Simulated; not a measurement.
# Electron bands of puckered GeS bilayer in an electric field

Puckered GeS bilayer, a = 4.295 Å and b = 3.693 Å in the plane. Computed with PBE (a plane-wave cutoff of 420 eV and 10 × 12 × 1 k-points). The field stands at right angles to the layer. Each panel has its zero at its own valence-band top.

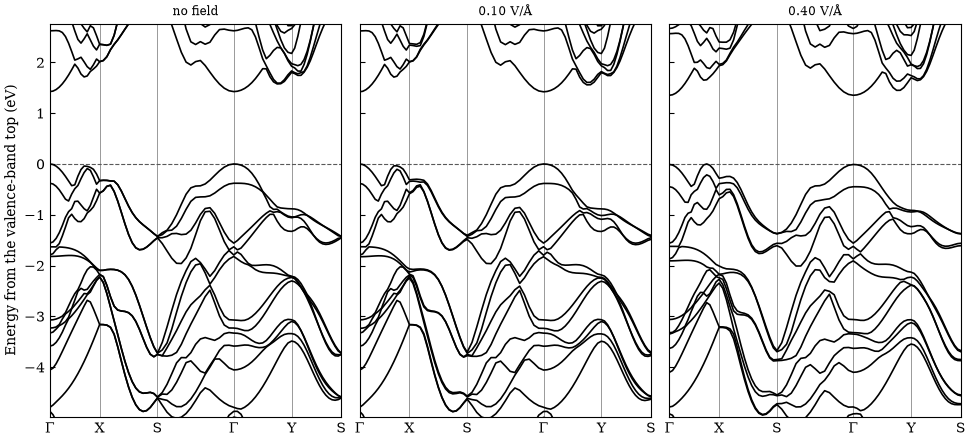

| field | gap on the path (eV) | smallest vertical gap (eV) | valence top | conduction bottom |
| --- | --- | --- | --- | --- |
| no field | 1.42 | 1.42 | Γ | Γ |
| 0.10 V/Å | 1.42 | 1.42 | Γ | Γ |
| 0.40 V/Å | 1.35 | 1.36 | between X and Γ (about 25 % of the way from X) | Γ |

The gap on this path is largest with no field, 1.42 eV, and smallest with 0.40 V/Å, 1.35 eV. Gaps from PBE tend to fall short of measured ones, often by a third or more. Spin–orbit coupling isn't included.

What the underlying runs cost (PBE-D3(BJ), GeS, 8 atoms, k-mesh 10×12×1, cutoff 420 eV), all on 4 threads of AMD EPYC 9R14 (Zen 4), shared host:

| run | runs | wall time |
| --- | --- | --- |
| SCF, bands and DOS | 1 | 25 s |
| SCF and bands | 2 | 28 to 30 s each |
